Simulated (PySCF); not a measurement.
# GeMe4: NMR shifts in solvents

Aim: compute the NMR shifts of GeMe4 (`[CH3][Ge]([CH3])([CH3])[CH3]`), and see what a dielectric continuum does where one was used.

Programs: PySCF 2.14.0, with density-fitted response routines of our own. Each step states its level of theory. These are calculated values for one molecule, in the gas phase or a continuum, unless marked as measured. Atoms are numbered from 0 throughout.

## Step 1: Starting geometry

17 atoms, charge 0, multiplicity 1; geometry from: PBE0-D3(BJ)/def2-SVP.

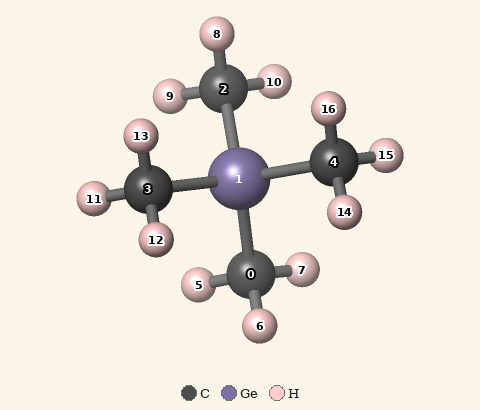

As it starts; carbon dark grey, germanium purple, hydrogen pink, atoms numbered.

## Step 2: Shielding tensors: PBE0/pcSseg-1 in chloroform

The job: settings as JSON, then the geometry in Å.

```
{"job": {"kind": "nmr", "xc": "PBE0", "basis": "pcSseg-1", "solvent": "chloroform", "pop": false}, "charge": 0, "multiplicity": 1}
C     -0.264513    -1.042227    -1.637921
Ge    -0.005205     0.000655    -0.002402
C     -0.080273     1.910605    -0.425966
C     -1.406721    -0.441028     1.290802
C      1.744758    -0.422405     0.767391
H     -1.238815    -0.816242    -2.097083
H     -0.228130    -2.120785    -1.421820
H      0.522757    -0.812537    -2.371976
H      0.068345     2.515765     0.481256
H     -1.055143     2.177723    -0.861301
H      0.704437     2.178368    -1.149763
H     -2.402778    -0.210111     0.883632
H     -1.378605    -1.511599     1.544485
H     -1.272704     0.135419     2.218766
H      1.817472    -1.493986     1.007612
H      2.551157    -0.172833     0.061172
H      1.909969     0.149277     1.693297
```

Method: GIAO PBE0/pcSseg-1 NMR shielding, non-relativistic, IEF-PCM chloroform.

Standard output:

```text
coarse grid: 57800 points
cycle   1  E = -2235.8671874584  dE = -7.056e-01  |g| = 9.825e-01  |ddm| = 3.507e+00
cycle   2  E = -2235.8339488407  dE =  3.324e-02  |g| = 1.025e+00  |ddm| = 1.040e+00
cycle   3  E = -2235.9763284347  dE = -1.424e-01  |g| = 6.596e-02  |ddm| = 6.112e-01
cycle   4  E = -2235.9768237574  dE = -4.953e-04  |g| = 1.769e-02  |ddm| = 5.388e-02
cycle   5  E = -2235.9768904850  dE = -6.673e-05  |g| = 2.170e-03  |ddm| = 1.665e-02
cycle   6  E = -2235.9768915241  dE = -1.039e-06  |g| = 6.120e-04  |ddm| = 2.574e-03
final grid: 122336 points
cycle   7  E = -2235.9768853809  dE = -8.072e-08  |g| = 6.195e-04  |ddm| = 2.339e-03
cycle   8  E = -2235.9768853727  dE =  8.203e-09  |g| = 7.847e-04  |ddm| = 1.285e-03
cycle   9  E = -2235.9768854700  dE = -9.727e-08  |g| = 7.792e-05  |ddm| = 5.719e-04
cycle  10  E = -2235.9768854711  dE = -1.131e-09  |g| = 1.847e-06  |ddm| = 7.406e-05
cycle  11  E = -2235.9768854711  dE = -8.185e-12  |g| = 1.578e-06  |ddm| = 5.647e-06
converged SCF energy = -2235.9768854711

GIAO shielding tensors (ppm)
atom      isotropic    diamagn.    paramagn.     s11        s22        s33       span
  0 C      186.106     252.594     -66.488    182.747    182.848    192.722      9.976
  1 Ge    1329.521    2757.079   -1427.558   1328.135   1329.891   1330.539      2.404
  2 C      186.060     252.594     -66.534    182.703    182.765    192.711     10.007
  3 C      186.104     252.593     -66.489    182.741    182.850    192.721      9.980
  4 C      185.997     252.609     -66.612    182.591    182.704    192.698     10.107
  5 H       31.157      30.797       0.360     26.129     28.203     39.139     13.010
  6 H       31.163      30.815       0.347     26.131     28.226     39.131     13.000
  7 H       31.166      30.826       0.340     26.135     28.247     39.115     12.980
  8 H       31.164      30.825       0.339     26.136     28.237     39.120     12.983
  9 H       31.159      30.801       0.358     26.134     28.204     39.140     13.006
 10 H       31.166      30.828       0.338     26.141     28.242     39.117     12.976
 11 H       31.155      30.794       0.361     26.124     28.203     39.138     13.013
 12 H       31.161      30.815       0.346     26.131     28.228     39.123     12.991
 13 H       31.166      30.824       0.342     26.135     28.244     39.120     12.985
 14 H       31.164      30.831       0.332     26.145     28.220     39.126     12.981
 15 H       31.169      30.841       0.328     26.147     28.236     39.124     12.977
 16 H       31.167      30.842       0.326     26.146     28.237     39.118     12.971
```

Wall time 17 s (1 thread, shared host).

The references, computed at this level on geometries of the same kind, shield at (ppm): 1H TMS 31.25, 13C TMS 185.2, 73Ge GeMe4 1330. Their shielding less the atom's gives the shift. The references are single molecules in the same continuum. This molecule is itself the reference for 73Ge, where its shift is zero by definition. Atoms listed in one row are averaged.

| atoms | environment | σ (ppm) | δ (ppm) |
| --- | --- | --- | --- |
| C0, C2, C3, C4 | methyl carbon bonded to Ge | 186.1 | -0.9 |
| H5, H6, H7, H8, H9 and 7 more | hydrogen on a methyl carbon bonded to Ge | 31.16 | 0.08 |
| Ge1 | germanium bonded to 4 C | 1330 | 0 |

## Step 3: Nuclear shieldings: PBE0/pcSseg-1 in dimethylsulfoxide

Same as in step 2 but for these lines:

```diff
@@ -1,2 +1,2 @@
-{"job": {"kind": "nmr", "xc": "PBE0", "basis": "pcSseg-1", "solvent": "chloroform", "pop": false}, "charge": 0, "multiplicity": 1}
+{"job": {"kind": "nmr", "xc": "PBE0", "basis": "pcSseg-1", "solvent": "dimethylsulfoxide", "pop": false}, "charge": 0, "multiplicity": 1}
 C     -0.264513    -1.042227    -1.637921
```

With the program's defaults for keys left out, this is: GIAO PBE0/pcSseg-1 NMR shielding, non-relativistic, IEF-PCM dimethylsulfoxide.

Standard output:

```text
coarse grid: 57800 points
cycle   1  E = -2235.8681927474  dE = -7.064e-01  |g| = 9.819e-01  |ddm| = 3.507e+00
cycle   2  E = -2235.8357054623  dE =  3.249e-02  |g| = 1.023e+00  |ddm| = 1.034e+00
cycle   3  E = -2235.9768855637  dE = -1.412e-01  |g| = 6.615e-02  |ddm| = 6.075e-01
cycle   4  E = -2235.9773752255  dE = -4.897e-04  |g| = 1.790e-02  |ddm| = 5.407e-02
cycle   5  E = -2235.9774425112  dE = -6.729e-05  |g| = 2.158e-03  |ddm| = 1.642e-02
cycle   6  E = -2235.9774435672  dE = -1.056e-06  |g| = 5.943e-04  |ddm| = 2.664e-03
final grid: 122336 points
cycle   7  E = -2235.9774374204  dE = -8.193e-08  |g| = 6.058e-04  |ddm| = 2.310e-03
cycle   8  E = -2235.9774374129  dE =  7.470e-09  |g| = 7.726e-04  |ddm| = 1.232e-03
cycle   9  E = -2235.9774375026  dE = -8.970e-08  |g| = 7.150e-05  |ddm| = 5.440e-04
cycle  10  E = -2235.9774375037  dE = -1.051e-09  |g| = 1.815e-06  |ddm| = 7.236e-05
cycle  11  E = -2235.9774375037  dE = -1.637e-11  |g| = 1.443e-06  |ddm| = 6.022e-06
converged SCF energy = -2235.9774375037

GIAO shielding tensors (ppm)
atom      isotropic    diamagn.    paramagn.     s11        s22        s33       span
  0 C      186.405     252.810     -66.405    183.016    183.117    193.082     10.066
  1 Ge    1329.186    2756.985   -1427.799   1327.790   1329.559   1330.208      2.418
  2 C      186.362     252.812     -66.450    182.975    183.035    193.075     10.100
  3 C      186.405     252.810     -66.405    183.012    183.119    193.084     10.072
  4 C      186.301     252.829     -66.528    182.864    182.976    193.063     10.199
  5 H       31.150      30.819       0.331     26.107     28.200     39.144     13.038
  6 H       31.155      30.837       0.318     26.108     28.222     39.136     13.028
  7 H       31.158      30.847       0.311     26.112     28.243     39.120     13.008
  8 H       31.157      30.848       0.309     26.113     28.233     39.125     13.011
  9 H       31.151      30.823       0.329     26.110     28.200     39.144     13.034
 10 H       31.159      30.850       0.308     26.117     28.238     39.122     13.004
 11 H       31.148      30.815       0.333     26.101     28.199     39.143     13.042
 12 H       31.154      30.837       0.316     26.108     28.224     39.128     13.019
 13 H       31.158      30.846       0.312     26.111     28.240     39.124     13.013
 14 H       31.157      30.854       0.302     26.122     28.217     39.131     13.009
 15 H       31.162      30.864       0.298     26.124     28.232     39.130     13.005
 16 H       31.160      30.864       0.296     26.123     28.234     39.123     13.000
```

Run time: 18 s. Hardware: 1 thread, shared host.

This run: δ C0 -0.9, Ge1 0, H5 0.08 ppm (means over like atoms).

## Step 4: Nuclear shieldings: PBE0/pcSseg-1 in water

Same as in step 3 but for these lines:

```diff
@@ -1,2 +1,2 @@
-{"job": {"kind": "nmr", "xc": "PBE0", "basis": "pcSseg-1", "solvent": "dimethylsulfoxide", "pop": false}, "charge": 0, "multiplicity": 1}
+{"job": {"kind": "nmr", "xc": "PBE0", "basis": "pcSseg-1", "solvent": "water", "pop": false}, "charge": 0, "multiplicity": 1}
 C     -0.264513    -1.042227    -1.637921
```

Level: GIAO PBE0/pcSseg-1 NMR shielding, non-relativistic, IEF-PCM water.

Standard output:

```text
coarse grid: 57800 points
cycle   1  E = -2235.8682437618  dE = -7.065e-01  |g| = 9.818e-01  |ddm| = 3.507e+00
cycle   2  E = -2235.8357946693  dE =  3.245e-02  |g| = 1.023e+00  |ddm| = 1.033e+00
cycle   3  E = -2235.9769143634  dE = -1.411e-01  |g| = 6.616e-02  |ddm| = 6.073e-01
cycle   4  E = -2235.9774037441  dE = -4.894e-04  |g| = 1.791e-02  |ddm| = 5.408e-02
cycle   5  E = -2235.9774710544  dE = -6.731e-05  |g| = 2.157e-03  |ddm| = 1.641e-02
cycle   6  E = -2235.9774721114  dE = -1.057e-06  |g| = 5.934e-04  |ddm| = 2.669e-03
final grid: 122336 points
cycle   7  E = -2235.9774659644  dE = -8.199e-08  |g| = 6.052e-04  |ddm| = 2.309e-03
cycle   8  E = -2235.9774659570  dE =  7.448e-09  |g| = 7.721e-04  |ddm| = 1.229e-03
cycle   9  E = -2235.9774660464  dE = -8.935e-08  |g| = 7.118e-05  |ddm| = 5.427e-04
cycle  10  E = -2235.9774660474  dE = -1.052e-09  |g| = 1.815e-06  |ddm| = 7.227e-05
cycle  11  E = -2235.9774660474  dE =  3.638e-12  |g| = 1.436e-06  |ddm| = 6.051e-06
converged SCF energy = -2235.9774660474

GIAO shielding tensors (ppm)
atom      isotropic    diamagn.    paramagn.     s11        s22        s33       span
  0 C      186.421     252.822     -66.401    183.030    183.131    193.101     10.071
  1 Ge    1329.169    2756.980   -1427.811   1327.773   1329.542   1330.191      2.418
  2 C      186.377     252.823     -66.446    182.989    183.049    193.094     10.105
  3 C      186.421     252.822     -66.401    183.026    183.133    193.103     10.077
  4 C      186.317     252.840     -66.523    182.879    182.991    193.083     10.204
  5 H       31.150      30.820       0.330     26.105     28.199     39.145     13.039
  6 H       31.155      30.838       0.317     26.107     28.222     39.136     13.029
  7 H       31.158      30.849       0.309     26.110     28.243     39.120     13.010
  8 H       31.157      30.849       0.308     26.112     28.233     39.125     13.013
  9 H       31.151      30.824       0.327     26.109     28.199     39.145     13.035
 10 H       31.159      30.852       0.307     26.116     28.238     39.122     13.006
 11 H       31.148      30.816       0.331     26.100     28.199     39.143     13.043
 12 H       31.153      30.838       0.315     26.107     28.224     39.128     13.021
 13 H       31.158      30.847       0.311     26.110     28.239     39.124     13.014
 14 H       31.156      30.856       0.301     26.121     28.216     39.132     13.011
 15 H       31.162      30.865       0.297     26.123     28.232     39.130     13.007
 16 H       31.159      30.865       0.294     26.122     28.234     39.123     13.001
```

It took 19 s on 1 thread, shared host.

This run: δ C0 -0.9, Ge1 0, H5 0.08 ppm (means over like atoms).

## Step 5: Shielding tensors: PBE0/pcSseg-1 in acetonitrile

Same as in step 4 but for these lines:

```diff
@@ -1,2 +1,2 @@
-{"job": {"kind": "nmr", "xc": "PBE0", "basis": "pcSseg-1", "solvent": "water", "pop": false}, "charge": 0, "multiplicity": 1}
+{"job": {"kind": "nmr", "xc": "PBE0", "basis": "pcSseg-1", "solvent": "acetonitrile", "pop": false}, "charge": 0, "multiplicity": 1}
 C     -0.264513    -1.042227    -1.637921
```

Level: GIAO PBE0/pcSseg-1 NMR shielding, non-relativistic, IEF-PCM acetonitrile.

Standard output:

```text
coarse grid: 57800 points
cycle   1  E = -2235.8681535649  dE = -7.064e-01  |g| = 9.819e-01  |ddm| = 3.507e+00
cycle   2  E = -2235.8356369499  dE =  3.252e-02  |g| = 1.023e+00  |ddm| = 1.034e+00
cycle   3  E = -2235.9768634788  dE = -1.412e-01  |g| = 6.614e-02  |ddm| = 6.076e-01
cycle   4  E = -2235.9773533568  dE = -4.899e-04  |g| = 1.790e-02  |ddm| = 5.406e-02
cycle   5  E = -2235.9774206234  dE = -6.727e-05  |g| = 2.158e-03  |ddm| = 1.643e-02
cycle   6  E = -2235.9774216787  dE = -1.055e-06  |g| = 5.950e-04  |ddm| = 2.660e-03
final grid: 122336 points
cycle   7  E = -2235.9774155320  dE = -8.188e-08  |g| = 6.063e-04  |ddm| = 2.311e-03
cycle   8  E = -2235.9774155245  dE =  7.509e-09  |g| = 7.730e-04  |ddm| = 1.234e-03
cycle   9  E = -2235.9774156145  dE = -8.998e-08  |g| = 7.174e-05  |ddm| = 5.451e-04
cycle  10  E = -2235.9774156156  dE = -1.045e-09  |g| = 1.816e-06  |ddm| = 7.243e-05
cycle  11  E = -2235.9774156156  dE = -9.550e-12  |g| = 1.448e-06  |ddm| = 6.000e-06
converged SCF energy = -2235.9774156156

GIAO shielding tensors (ppm)
atom      isotropic    diamagn.    paramagn.     s11        s22        s33       span
  0 C      186.393     252.802     -66.408    183.006    183.107    193.068     10.062
  1 Ge    1329.199    2756.989   -1427.789   1327.804   1329.572   1330.221      2.417
  2 C      186.350     252.803     -66.454    182.964    183.024    193.060     10.096
  3 C      186.393     252.802     -66.409    183.001    183.109    193.070     10.068
  4 C      186.289     252.820     -66.531    182.854    182.966    193.049     10.195
  5 H       31.150      30.818       0.333     26.107     28.200     39.144     13.037
  6 H       31.156      30.836       0.320     26.109     28.222     39.136     13.027
  7 H       31.158      30.847       0.312     26.112     28.243     39.119     13.007
  8 H       31.157      30.847       0.310     26.114     28.233     39.124     13.010
  9 H       31.152      30.822       0.330     26.111     28.200     39.144     13.033
 10 H       31.159      30.850       0.310     26.118     28.238     39.121     13.003
 11 H       31.148      30.814       0.334     26.102     28.199     39.143     13.040
 12 H       31.154      30.836       0.318     26.109     28.224     39.128     13.018
 13 H       31.159      30.845       0.313     26.112     28.240     39.124     13.012
 14 H       31.157      30.853       0.304     26.123     28.217     39.131     13.008
 15 H       31.162      30.863       0.299     26.125     28.232     39.129     13.004
 16 H       31.160      30.863       0.297     26.124     28.234     39.122     12.999
```

Wall time 19 s (1 thread, shared host).

Key values: δ C0 -0.9, Ge1 0, H5 0.08 ppm (means over like atoms).

## Step 6: Shielding tensors: PBE0/pcSseg-1 in benzene

Same as in step 5 but for these lines:

```diff
@@ -1,2 +1,2 @@
-{"job": {"kind": "nmr", "xc": "PBE0", "basis": "pcSseg-1", "solvent": "acetonitrile", "pop": false}, "charge": 0, "multiplicity": 1}
+{"job": {"kind": "nmr", "xc": "PBE0", "basis": "pcSseg-1", "solvent": "benzene", "pop": false}, "charge": 0, "multiplicity": 1}
 C     -0.264513    -1.042227    -1.637921
```

Level: GIAO PBE0/pcSseg-1 NMR shielding, non-relativistic, IEF-PCM benzene.

Standard output:

```text
coarse grid: 57800 points
cycle   1  E = -2235.8662346921  dE = -7.047e-01  |g| = 9.831e-01  |ddm| = 3.507e+00
cycle   2  E = -2235.8322862175  dE =  3.395e-02  |g| = 1.027e+00  |ddm| = 1.047e+00
cycle   3  E = -2235.9758180775  dE = -1.435e-01  |g| = 6.577e-02  |ddm| = 6.148e-01
cycle   4  E = -2235.9763189803  dE = -5.009e-04  |g| = 1.747e-02  |ddm| = 5.379e-02
cycle   5  E = -2235.9763849815  dE = -6.600e-05  |g| = 2.185e-03  |ddm| = 1.686e-02
cycle   6  E = -2235.9763860096  dE = -1.028e-06  |g| = 6.294e-04  |ddm| = 2.497e-03
final grid: 122336 points
cycle   7  E = -2235.9763798697  dE = -7.926e-08  |g| = 6.338e-04  |ddm| = 2.368e-03
cycle   8  E = -2235.9763798605  dE =  9.181e-09  |g| = 7.972e-04  |ddm| = 1.338e-03
cycle   9  E = -2235.9763799656  dE = -1.051e-07  |g| = 8.421e-05  |ddm| = 6.005e-04
cycle  10  E = -2235.9763799668  dE = -1.211e-09  |g| = 1.914e-06  |ddm| = 7.544e-05
cycle  11  E = -2235.9763799668  dE =  4.093e-12  |g| = 1.718e-06  |ddm| = 5.515e-06
converged SCF energy = -2235.9763799668

GIAO shielding tensors (ppm)
atom      isotropic    diamagn.    paramagn.     s11        s22        s33       span
  0 C      185.834     252.400     -66.566    182.498    182.601    192.402      9.904
  1 Ge    1329.822    2757.160   -1427.338   1328.441   1330.190   1330.835      2.394
  2 C      185.786     252.398     -66.612    182.454    182.517    192.388      9.935
  3 C      185.831     252.398     -66.567    182.492    182.602    192.399      9.907
  4 C      185.722     252.412     -66.690    182.339    182.453    192.374     10.035
  5 H       31.164      30.778       0.386     26.151     28.207     39.134     12.983
  6 H       31.170      30.796       0.373     26.153     28.230     39.127     12.974
  7 H       31.173      30.807       0.366     26.157     28.251     39.111     12.953
  8 H       31.171      30.806       0.365     26.158     28.240     39.115     12.957
  9 H       31.166      30.782       0.384     26.156     28.208     39.135     12.979
 10 H       31.173      30.809       0.364     26.162     28.246     39.112     12.950
 11 H       31.162      30.775       0.387     26.146     28.207     39.133     12.987
 12 H       31.168      30.796       0.372     26.154     28.232     39.118     12.965
 13 H       31.173      30.806       0.368     26.157     28.248     39.115     12.958
 14 H       31.170      30.812       0.358     26.166     28.223     39.121     12.955
 15 H       31.176      30.822       0.354     26.169     28.239     39.120     12.951
 16 H       31.174      30.822       0.352     26.168     28.241     39.113     12.945
```

It took 18 s on 1 thread, shared host.

Key values: δ C0 -0.9, Ge1 0, H5 0.08 ppm (means over like atoms).

## Step 7: NMR shieldings: PBE0/pcSseg-1 in methanol

Same as in step 6 but for these lines:

```diff
@@ -1,2 +1,2 @@
-{"job": {"kind": "nmr", "xc": "PBE0", "basis": "pcSseg-1", "solvent": "benzene", "pop": false}, "charge": 0, "multiplicity": 1}
+{"job": {"kind": "nmr", "xc": "PBE0", "basis": "pcSseg-1", "solvent": "methanol", "pop": false}, "charge": 0, "multiplicity": 1}
 C     -0.264513    -1.042227    -1.637921
```

Level: GIAO PBE0/pcSseg-1 NMR shielding, non-relativistic, IEF-PCM methanol.

Standard output:

```text
coarse grid: 57800 points
cycle   1  E = -2235.8681381249  dE = -7.064e-01  |g| = 9.819e-01  |ddm| = 3.507e+00
cycle   2  E = -2235.8356099533  dE =  3.253e-02  |g| = 1.023e+00  |ddm| = 1.034e+00
cycle   3  E = -2235.9768547844  dE = -1.412e-01  |g| = 6.614e-02  |ddm| = 6.077e-01
cycle   4  E = -2235.9773447478  dE = -4.900e-04  |g| = 1.789e-02  |ddm| = 5.405e-02
cycle   5  E = -2235.9774120069  dE = -6.726e-05  |g| = 2.158e-03  |ddm| = 1.643e-02
cycle   6  E = -2235.9774130618  dE = -1.055e-06  |g| = 5.952e-04  |ddm| = 2.659e-03
final grid: 122336 points
cycle   7  E = -2235.9774069152  dE = -8.187e-08  |g| = 6.065e-04  |ddm| = 2.312e-03
cycle   8  E = -2235.9774069077  dE =  7.502e-09  |g| = 7.732e-04  |ddm| = 1.234e-03
cycle   9  E = -2235.9774069978  dE = -9.008e-08  |g| = 7.183e-05  |ddm| = 5.455e-04
cycle  10  E = -2235.9774069989  dE = -1.072e-09  |g| = 1.816e-06  |ddm| = 7.245e-05
cycle  11  E = -2235.9774069989  dE =  1.182e-11  |g| = 1.450e-06  |ddm| = 5.992e-06
converged SCF energy = -2235.9774069989

GIAO shielding tensors (ppm)
atom      isotropic    diamagn.    paramagn.     s11        s22        s33       span
  0 C      186.389     252.798     -66.410    183.001    183.102    193.062     10.061
  1 Ge    1329.205    2756.990   -1427.786   1327.810   1329.577   1330.227      2.417
  2 C      186.345     252.800     -66.455    182.960    183.020    193.054     10.094
  3 C      186.388     252.798     -66.410    182.997    183.105    193.064     10.067
  4 C      186.284     252.817     -66.532    182.849    182.961    193.043     10.194
  5 H       31.150      30.817       0.333     26.108     28.200     39.144     13.036
  6 H       31.156      30.836       0.320     26.109     28.222     39.136     13.027
  7 H       31.158      30.846       0.312     26.113     28.243     39.119     13.007
  8 H       31.157      30.846       0.311     26.115     28.233     39.124     13.010
  9 H       31.152      30.822       0.330     26.112     28.200     39.144     13.032
 10 H       31.159      30.849       0.310     26.118     28.238     39.121     13.003
 11 H       31.148      30.814       0.334     26.103     28.199     39.143     13.040
 12 H       31.154      30.836       0.318     26.110     28.225     39.128     13.018
 13 H       31.159      30.845       0.314     26.112     28.240     39.124     13.011
 14 H       31.157      30.853       0.304     26.123     28.217     39.131     13.008
 15 H       31.162      30.863       0.300     26.126     28.232     39.129     13.004
 16 H       31.160      30.863       0.297     26.124     28.234     39.122     12.998
```

Wall time 18 s (1 thread, shared host).

In short: δ C0 -0.9, Ge1 0, H5 0.08 ppm (means over like atoms).

[end of part 1 of 2]
